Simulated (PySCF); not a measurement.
# C7H9NO: runs on many settings, part 2 of 2

PySCF 2.14.0. Atoms count from 0. The steps go on from the part before.

## 6. Shielding tensors: PBE/ANO-RCC-VDZP

Job settings and geometry (Å):

```
{"job": {"kind": "nmr", "xc": "PBE", "basis": "ANO-RCC-VDZP", "pop": true}, "charge": 0, "multiplicity": 1}
N     -1.191715    -0.197267     3.033556
C     -1.192924     0.089642     1.925968
C     -1.178694     0.433980     0.534061
C     -1.813032    -0.607155    -0.421522
C     -0.492583    -0.702654    -1.205241
C      0.154517     0.217775    -0.185717
C      1.235970     1.229192    -0.407342
C      1.489682     0.016528     0.455159
O      2.275678    -1.020807    -0.032731
H     -1.576930     1.445576     0.411863
H     -2.092384    -1.529782     0.082057
H     -2.664970    -0.233642    -0.984376
H     -0.044923    -1.692926    -1.249937
H     -0.538620    -0.283732    -2.209375
H      1.153626     2.192076     0.074209
H      1.698288     1.250757    -1.383463
H      1.565466     0.169059     1.531065
H      3.204788    -0.770302     0.020109
```

With the program's defaults for keys left out, this is: GIAO PBE/ANO-RCC-VDZP NMR shielding, non-relativistic, gas phase.

What it wrote:

```text
coarse grid: 15336 points
cycle   1  E = -401.5193726222  dE =  1.289e+00  |g| = 8.323e-01  |ddm| = 6.131e+00
cycle   2  E = -401.0395899418  dE =  4.798e-01  |g| = 1.712e+00  |ddm| = 2.524e+00
cycle   3  E = -401.6389901092  dE = -5.994e-01  |g| = 4.203e-01  |ddm| = 1.847e+00
cycle   4  E = -401.6758949087  dE = -3.690e-02  |g| = 1.436e-01  |ddm| = 4.829e-01
cycle   5  E = -401.6799262437  dE = -4.031e-03  |g| = 4.935e-02  |ddm| = 1.584e-01
cycle   6  E = -401.6804327542  dE = -5.065e-04  |g| = 1.158e-02  |ddm| = 5.200e-02
cycle   7  E = -401.6804624410  dE = -2.969e-05  |g| = 3.874e-03  |ddm| = 1.539e-02
cycle   8  E = -401.6804660557  dE = -3.615e-06  |g| = 9.480e-04  |ddm| = 4.725e-03
final grid: 149008 points
cycle   9  E = -401.6714543309  dE = -6.430e-05  |g| = 1.597e-02  |ddm| = 7.335e-02
cycle  10  E = -401.6713350784  dE =  1.193e-04  |g| = 2.821e-02  |ddm| = 4.187e-02
cycle  11  E = -401.6715110456  dE = -1.760e-04  |g| = 4.102e-03  |ddm| = 2.769e-02
cycle  12  E = -401.6715142023  dE = -3.157e-06  |g| = 1.606e-03  |ddm| = 4.560e-03
cycle  13  E = -401.6715146944  dE = -4.921e-07  |g| = 5.771e-04  |ddm| = 1.697e-03
cycle  14  E = -401.6715147676  dE = -7.321e-08  |g| = 8.423e-05  |ddm| = 5.559e-04
cycle  15  E = -401.6715147693  dE = -1.700e-09  |g| = 2.505e-05  |ddm| = 1.172e-04
cycle  16  E = -401.6715147695  dE = -1.424e-10  |g| = 8.571e-06  |ddm| = 3.413e-05
converged SCF energy = -401.6715147695

GIAO shielding tensors (ppm)
atom      isotropic    diamagn.    paramagn.     s11        s22        s33       span
  0 N       -8.918     339.303    -348.220   -155.779   -145.926    274.952    430.732
  1 C       72.694     259.564    -186.870    -37.481    -33.159    288.722    326.204
  2 C      158.813     250.195     -91.381    145.033    153.818    177.590     32.557
  3 C      163.519     242.347     -78.828    152.256    155.766    182.536     30.280
  4 C      164.678     243.604     -78.926    146.606    162.387    185.042     38.436
  5 C      157.666     244.948     -87.281    122.662    144.423    205.915     83.253
  6 C      161.753     249.670     -87.917    139.699    155.429    190.132     50.433
  7 C      128.133     247.195    -119.062     90.306    107.693    186.401     96.095
  8 O      282.343     376.805     -94.462    260.306    268.196    318.527     58.222
  9 H       28.575      31.091      -2.516     24.940     27.659     33.126      8.186
 10 H       29.326      30.223      -0.897     26.339     27.552     34.086      7.747
 11 H       29.174      29.019       0.155     25.874     26.473     35.175      9.301
 12 H       28.945      31.412      -2.467     25.275     27.776     33.783      8.509
 13 H       29.569      31.061      -1.491     25.617     27.796     35.294      9.677
 14 H       30.964      32.621      -1.657     26.346     27.959     38.586     12.240
 15 H       31.266      32.317      -1.050     26.921     28.539     38.339     11.418
 16 H       27.647      33.454      -5.807     22.630     27.383     32.929     10.299
 17 H       30.310      32.475      -2.165     20.537     26.750     43.643     23.106
```

Wall time 4 min (1 thread of Arm Neoverse N1, shared host); peak memory 0.73 GiB.

This run: δ C1 113.5, C7 58.1, C5 28.6, C2 27.4, H16 4.05, H9 3.12 ppm.

## 7. Side by side: NMR shifts

Shifts (ppm) of some atoms, chosen among heavy atoms and hydrogens apart, with basis size and wall time:

```
             run     C1    C7    C5    H9   H17     N0    O8  functions   time
   PBE0/pcSseg-1  125.1  57.5  26.8  2.87  1.13  303.8  43.6        198   55 s
    PBE0/cc-pVDZ  114.7  55.5  29.8  2.79  0.44  276.6  41.7        171   44 s
PBE/ANO-RCC-VDZP  113.5  58.1  28.6  3.12  1.38  284.4  49.4        171  4 min
```

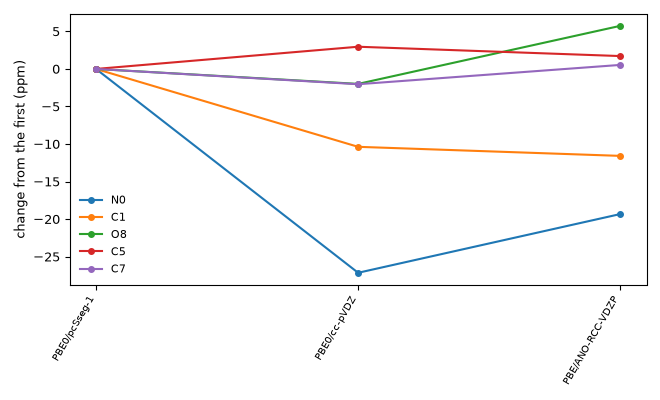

How five of the tabulated atoms move from run to run.

## 8. Side by side: electronic excitations

Excitations and ground-state properties, with basis size and wall time:

```
            run  lowest singlet (eV)  brightest (eV)      f  gap (eV)  α (Å³)  μ (D)  functions  time
 PBE0/def2-SVPD                 6.83            7.22  0.008      8.15   12.42   4.31        255  98 s
mPW1PW91/6-31G*                 7.43            8.73  0.051      8.55   10.64   4.19        144  74 s
```

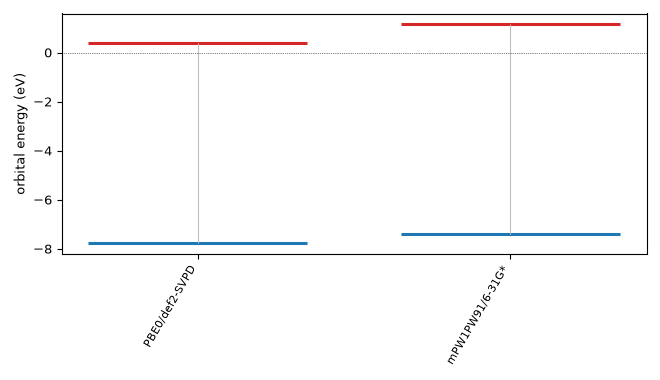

HOMO (blue) and LUMO (red) run by run.

## 9. Summary of results

The summary covers parts 1 to 2.

| quantity | value |
| --- | --- |
| 13C shifts against TMS (PBE0/pcSseg-1) | 125.1, 57.5, 27.8, 26.8, 24.9, 22.9, 22.9 ppm |
| 1H shifts against TMS (PBE0/pcSseg-1) | 3.83, 2.87, 2.80, 2.49, 2.45, 2.15, 1.13, 0.62, 0.50 ppm |
| 15N shifts against NH3 (PBE0/pcSseg-1) | 303.8 ppm |
| 17O shifts against H2O (PBE0/pcSseg-1) | 43.6 ppm |
| lowest singlet (PBE0/def2-SVPD) | 6.83 eV (181 nm), f = 0.004 |
| brightest single state of those computed | state 2, 7.22 eV, f = 0.008 |
| lowest triplet | 6.32 eV |
| range of the shift of N0 | 276.6 to 303.8 ppm |
| range of the lowest singlet | 6.83 to 7.43 eV |

Single values in the summary come from the first sound run of each kind (PBE0/pcSseg-1; PBE0/def2-SVPD), which need not be the best level. The most deshielded carbon is C1 (nitrile carbon), at 125.1 ppm: typical of a nitrile. At PBE0/pcSseg-1: The widest tensor belongs to N0: span 471 ppm, with a paramagnetic part of -377 ppm. The lowest singlet, at 6.83 eV, is HOMO→LUMO 0.67, HOMO→LUMO+1 0.27 and is weak; of the 6 states computed, the strongest absorption comes from state 2 at 7.22 eV. The lowest triplet lies 0.51 eV below the lowest singlet (triplets in Tamm-Dancoff, singlets in full TDDFT). In ppm, N0 moves most: its shift spreads over 27.1 ppm, from 276.6 (PBE0/cc-pVDZ) to 303.8 (PBE0/pcSseg-1). The lowest singlet runs from 6.83 eV (PBE0/def2-SVPD) to 7.43 eV (mPW1PW91/6-31G*), while the orbital gap spans 8.15 to 8.55 eV. The lowest state need not be the same one in every run. The runs solved for a few states only, so the brightest column depends on that window.
